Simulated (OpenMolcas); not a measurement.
# [CHO2]− (formate(1-)): a chain of runs

We compute a single-point energy (UHF/STO-3G), then the energy (CASSCF(4,4)/STO-3G), then a single-point energy (CASPT2(4,4)/STO-3G), then the energy (SC-NEVPT2(4,4)/STO-3G), then the energy (MRCI(4,4)/STO-3G) of [CHO2]− (formate(1-)). 

The calculation is run with OpenMolcas 26.06.

4 further runs of the same task are left out: 4 that didn't finish.

## 1. The molecule

[CHO2]− has 4 atoms, charge -1, and is taken as a singlet. SMILES: `O=C[O-]`. The O1–C2 distance was set to 3.114 Å, away from the relaxed value. At this shape a bond of the SMILES string is far longer than usual.

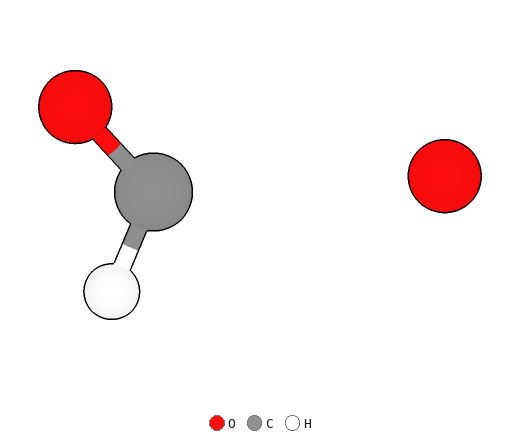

The structure, seen from a chosen angle (oxygen red, carbon grey, hydrogen white).

## 2. The energy at UHF/STO-3G (run 1)

Contents of step1.input:

```
&GATEWAY
 BasLib
 $CurrDir
 Coord
 4
 angstrom
 O       -2.946662       0.083919       1.034097
 C       -0.008510      -0.020630       0.007780
 O        0.790720      -0.973690      -0.058790
 H        0.401570       0.973130      -0.367300
 Basis
 STO-3G
 Group
 NoSym

&SEWARD

&SCF
 UHF
 Charge
 -1
 Scramble
 0.25
 PrOrbitals
 1 1
```

The basis set STO-3G is read from a file made from the Basis Set Exchange's data (not shown).

Command:

```
export MOLCAS_MEM=1860
pymolcas step1.input > step1.log
```

Output:

```text
--- Start Module: gateway ---
[...]
--- Stop Module: gateway /rc=_RC_ALL_IS_WELL_ ---
--- Start Module: seward ---
[...]
      Basis functions           16
--- Stop Module: seward /rc=_RC_ALL_IS_WELL_ ---
--- Start Module: scf ---
[...]
       Convergence after 334 Iterations
[...]
::    Total SCF energy                               -185.2750123976
[...]
      Total spin, S                                     0.6529272741
[...]
      Total electronic charge=   24.000000
      Total            charge=   -1.000000
[...]
      Dipole Moment (debye):
      Origin of the operator (angstrom)=   -0.7596   -0.3000    0.3405
                   X= -4.2559E+00               Y=  9.0407E-02               Z=  1.5006E+00           Total=  4.5136E+00
      Center of Charge (angstrom)
[...]
--- Stop Module: scf /rc=_RC_ALL_IS_WELL_ ---
[...]
```

Run time: 8.7 s. Hardware: 1 thread of Arm Neoverse V1, shared host; peak memory 0.37 GiB.

## 3. The energy at CASSCF(4,4)/STO-3G (run 2)

Contents of step2.input:

```
&gateway
baslib=$CurrDir
coord
4
angstrom
O       -2.946662       0.083919       1.034097
C       -0.008510      -0.020630       0.007780
O        0.790720      -0.973690      -0.058790
H        0.401570       0.973130      -0.367300
basis=STO-3G
group=NoSym
&seward
&rasscf
fileorb=$CurrDir/step1.UnaOrb
spin=1
nactel=4 0 0
inactive=10
ras2=4
orblisting=Nothing
```

The basis set STO-3G is read from a file made from the Basis Set Exchange's data (not shown).

Command:

```
export MOLCAS_MEM=1860
pymolcas step2.input > step2.log
```

Output:

```text
--- Start Module: gateway ---
[...]
--- Stop Module: gateway /rc=_RC_ALL_IS_WELL_ ---
--- Start Module: seward ---
[...]
      Basis functions           16
--- Stop Module: seward /rc=_RC_ALL_IS_WELL_ ---
--- Start Module: rasscf ---
[...]
      Number of active orbitals                  4
[...]
      Spin quantum number                      0.0
[...]
      Active orbitals                            4
[...]
      Number of CSFs                            20
[...]
      Number of root(s) required                 1
[...]
      Convergence after 15 iterations
[...]
      printout of CI-coefficients larger than  0.05 for root  1
      energy=    -185.271689
      conf/sym  1111     Coeff  Weight
             1  2200  -0.74437 0.55408
             6  2020   0.62624 0.39217
            14  0202   0.17820 0.03176
            20  0022  -0.14823 0.02197
      Natural orbitals and occupation numbers for root  1
      sym 1:   1.892531   1.171690   0.828310   0.107469
      ************************************************************************************************************************
      *                                                    Final results                                                     *
[...]
::    RASSCF root number  1 Total energy:   -185.27168854
[...]
      Total electronic charge=   24.000000
      Total            charge=   -1.000000
[...]
      Dipole Moment (debye):
      Origin of the operator (angstrom)=   -0.7596   -0.3000    0.3405
                   X= -3.8162E+00               Y= -2.3696E-01               Z=  1.4187E+00           Total=  4.0783E+00
      Center of Charge (angstrom)
[...]
--- Stop Module: rasscf /rc=_RC_ALL_IS_WELL_ ---
[...]
```

Wall time 1.8 s (1 thread of Arm Neoverse V1, shared host); peak memory 0.37 GiB.

## 4. The energy at CASPT2(4,4)/STO-3G (run 3)

Contents of step3.inp:

```
&GATEWAY
 BasLib = $CurrDir
 Coord
 4
 angstrom
 O       -2.946662       0.083919       1.034097
 C       -0.008510      -0.020630       0.007780
 O        0.790720      -0.973690      -0.058790
 H        0.401570       0.973130      -0.367300
 Basis = STO-3G
 Group = NoSym

&SEWARD

&RASSCF
 FileOrb = $CurrDir/step2.RasOrb
 Spin = 1
 Nactel = 4 0 0
 Inactive = 10
 Ras2 = 4
 OrbListing = Nothing

&CASPT2
 Imaginary = 0.1
 Frozen = 3
```

The basis set STO-3G is read from a file made from the Basis Set Exchange's data (not shown).

Command:

```
export MOLCAS_MEM=1860
pymolcas step3.inp > step3.log
```

Output:

```text
--- Start Module: gateway ---
[...]
--- Stop Module: gateway /rc=_RC_ALL_IS_WELL_ ---
[...]
      Basis functions           16
[...]
--- Start Module: rasscf ---
[...]
      Number of active orbitals                  4
[...]
      Spin quantum number                      0.0
[...]
      Active orbitals                            4
[...]
      Number of CSFs                            20
[...]
      Number of root(s) required                 1
[...]
      Convergence after  4 iterations
[...]
      printout of CI-coefficients larger than  0.05 for root  1
      energy=    -185.271689
      conf/sym  1111     Coeff  Weight
             1  2200  -0.74437 0.55409
             6  2020   0.62624 0.39217
            14  0202   0.17820 0.03175
            20  0022  -0.14823 0.02197
      Natural orbitals and occupation numbers for root  1
      sym 1:   1.892535   1.171694   0.828306   0.107465
      ************************************************************************************************************************
      *                                                    Final results                                                     *
[...]
::    RASSCF root number  1 Total energy:   -185.27168854
[...]
      Total electronic charge=   24.000000
      Total            charge=   -1.000000
[...]
      Dipole Moment (debye):
      Origin of the operator (angstrom)=   -0.7596   -0.3000    0.3405
                   X= -3.8162E+00               Y= -2.3698E-01               Z=  1.4187E+00           Total=  4.0782E+00
      Center of Charge (angstrom)
[...]
--- Stop Module: rasscf /rc=_RC_ALL_IS_WELL_ ---
--- Start Module: caspt2 ---
[...]
 ###    WARNING: User changed nr of frozen orbitals.                         ###
 ###############################################################################
[...]
      E2 (Variational):          -0.0561104152
      Total energy:            -185.3277989587
[...]
      Reference weight:           0.97219
[...]
::    CASPT2 Root  1     Total energy:   -185.32779896
[...]
--- Stop Module: caspt2 /rc=_RC_ALL_IS_WELL_ ---
[...]
```

Wall time 1.6 s (1 thread of Arm Neoverse V1, shared host); peak memory 0.37 GiB.

## 5. A single-point energy at SC-NEVPT2(4,4)/STO-3G (run 4)

Contents of step4.inp:

```
* CHO2 NEVPT2

&GATEWAY
  BASLIB
  $CurrDir
  COORD
  4
  angstrom
  O       -2.946662       0.083919       1.034097
  C       -0.008510      -0.020630       0.007780
  O        0.790720      -0.973690      -0.058790
  H        0.401570       0.973130      -0.367300
  BASIS
  STO-3G
  GROUP
  NoSym

&SEWARD

&RASSCF
  FILEORB
  $CurrDir/step2.RasOrb
  SPIN
  1
  NACTEL
  4 0 0
  INACTIVE
  10
  RAS2
  4
  ORBLISTING
  Nothing

&CASPT2
  SC-NEVPT2
  FROZEN
  3
```

The basis set STO-3G is read from a file made from the Basis Set Exchange's data (not shown).

Command:

```
export MOLCAS_MEM=1860
pymolcas step4.inp > step4.log
```

Output:

```text
--- Start Module: gateway ---
[...]
--- Stop Module: gateway /rc=_RC_ALL_IS_WELL_ ---
[...]
      Basis functions           16
[...]
--- Start Module: rasscf ---
[...]
      Number of active orbitals                  4
[...]
      Spin quantum number                      0.0
[...]
      Active orbitals                            4
[...]
      Number of CSFs                            20
[...]
      Number of root(s) required                 1
[...]
      Convergence after  4 iterations
[...]
      printout of CI-coefficients larger than  0.05 for root  1
      energy=    -185.271689
      conf/sym  1111     Coeff  Weight
             1  2200  -0.74437 0.55409
             6  2020   0.62624 0.39217
            14  0202   0.17820 0.03175
            20  0022  -0.14823 0.02197
      Natural orbitals and occupation numbers for root  1
      sym 1:   1.892535   1.171694   0.828306   0.107465
      ************************************************************************************************************************
      *                                                    Final results                                                     *
[...]
::    RASSCF root number  1 Total energy:   -185.27168854
[...]
      Total electronic charge=   24.000000
      Total            charge=   -1.000000
[...]
      Dipole Moment (debye):
      Origin of the operator (angstrom)=   -0.7596   -0.3000    0.3405
                   X= -3.8162E+00               Y= -2.3698E-01               Z=  1.4187E+00           Total=  4.0782E+00
      Center of Charge (angstrom)
[...]
--- Stop Module: rasscf /rc=_RC_ALL_IS_WELL_ ---
--- Start Module: caspt2 ---
[...]
 ###    WARNING: User changed nr of frozen orbitals.                         ###
 ###############################################################################
[...]
      E2 (Variational):          -0.0582954769
[...]
      E2 (Variational):          -0.0581456371
      Total energy:            -185.3298341806
[...]
      Reference weight:           0.97539
[...]
::    SC-NEVPT2 Root  1     Total energy:   -185.32983418
[...]
--- Stop Module: caspt2 /rc=_RC_ALL_IS_WELL_ ---
[...]
```

It took 1.6 s on 1 thread of Arm Neoverse V1, shared host; peak memory 0.37 GiB.

## 6. The energy at MRCI(4,4)/STO-3G (run 5)

Contents of step5.input:

```
* CHO2 MRCI
&GATEWAY
BasLib = $CurrDir
Coord
4
angstrom
O       -2.946662       0.083919       1.034097
C       -0.008510      -0.020630       0.007780
O        0.790720      -0.973690      -0.058790
H        0.401570       0.973130      -0.367300
Basis = STO-3G
Group = NoSym
&SEWARD
&RASSCF
FileOrb = $CurrDir/step2.RasOrb
Spin = 1
Nactel = 4 0 0
Inactive = 10
Ras2 = 4
OrbListing = Nothing
&MOTRA
LumOrb
Frozen = 3
&GUGA
Electrons = 18
Spin = 1
Inactive = 7
Active = 4
CIAll = 1
&MRCI
SDCI
```

The basis set STO-3G is read from a file made from the Basis Set Exchange's data (not shown).

Command:

```
export MOLCAS_MEM=1860
pymolcas step5.input > step5.log
```

Output:

```text
--- Start Module: gateway ---
[...]
--- Stop Module: gateway /rc=_RC_ALL_IS_WELL_ ---
[...]
      Basis functions           16
[...]
      Number of active orbitals                  4
[...]
      Spin quantum number                      0.0
[...]
      Active orbitals                            4
[...]
      Number of CSFs                            20
[...]
      Number of root(s) required                 1
[...]
      Convergence after  4 iterations
[...]
      printout of CI-coefficients larger than  0.05 for root  1
      energy=    -185.271689
      conf/sym  1111     Coeff  Weight
             1  2200  -0.74437 0.55409
             6  2020   0.62624 0.39217
            14  0202   0.17820 0.03175
            20  0022  -0.14823 0.02197
      Natural orbitals and occupation numbers for root  1
      sym 1:   1.892535   1.171694   0.828306   0.107465
      ************************************************************************************************************************
      *                                                    Final results                                                     *
[...]
::    RASSCF root number  1 Total energy:   -185.27168854
[...]
      Dipole Moment (debye):
      Origin of the operator (angstrom)=   -0.7596   -0.3000    0.3405
                   X= -3.8162E+00               Y= -2.3698E-01               Z=  1.4187E+00           Total=  4.0782E+00
      Center of Charge (angstrom)
[...]
      *** WARNING: Default frozen orbitals is overwritten by user input.
      *** Default values:   3
[...]
--- Start Module: guga ---
[...]
--- Stop Module: guga /rc=_RC_ALL_IS_WELL_ ---
--- Start Module: mrci ---
[...]
       (But an ACPF correction will be computed)
       USE THE DEFAULT ACPF G-VALUE GFAC=  0.11111111111111110
[...]
                      CI ENERGY:  -185.34682381
[...]
                ACPF CORRECTION:    -0.00385637
[...]
      Total electronic charge=   24.000000
      Total            charge=   -1.000000
[...]
     ACPF CORRECTION:     -0.00385637
[...]
  CI State   1     Total energy:   -185.34682381     QDav:     -0.00436643     QACPF:     -0.00385637
[...]
--- Stop Module: mrci /rc=_RC_ALL_IS_WELL_ ---
[...]
```

It took 3.6 s on 1 thread of Arm Neoverse V1, shared host; peak memory 0.37 GiB.

## 7. Outcome

| quantity | value |
| --- | --- |
| run 1, UHF/STO-3G: total energy | -185.27501 Eh |
| run 1, UHF/STO-3G: HOMO energy | 5.18 eV |
| run 1, UHF/STO-3G: LUMO energy | 13.65 eV |
| run 1, UHF/STO-3G: HOMO–LUMO gap (to an unbound level, set by the basis) | 8.47 eV |
| run 1, UHF/STO-3G: ⟨S²⟩ | 1.079 |
| run 2, CASSCF(4,4)/STO-3G: total energy | -185.27169 Eh |
| run 3, CASPT2(4,4)/STO-3G: total energy | -185.32780 Eh |
| run 4, SC-NEVPT2(4,4)/STO-3G: total energy | -185.32983 Eh |
| run 5, MRCI(4,4)/STO-3G: total energy | -185.34682 Eh |

⟨S²⟩ (run 1, UHF/STO-3G) is 1.08 where a pure singlet has 0.00: the reference is spin-contaminated. Mulliken charges (run 1, UHF/STO-3G) run from -0.48 on O3 to -0.01 on O1. The HOMO (run 1, UHF/STO-3G) lies at positive energy, 5.18 eV: the electron is unbound at this level or held by a compact basis; values depend on the basis. Mulliken charges (run 3, CASPT2(4,4)/STO-3G) of the CASSCF density run from -0.42 on O3 to -0.02 on O1; they depend strongly on the basis. Mulliken charges (run 5, MRCI(4,4)/STO-3G) of the CASSCF density run from -0.42 on O3 to -0.02 on O1; they depend strongly on the basis.
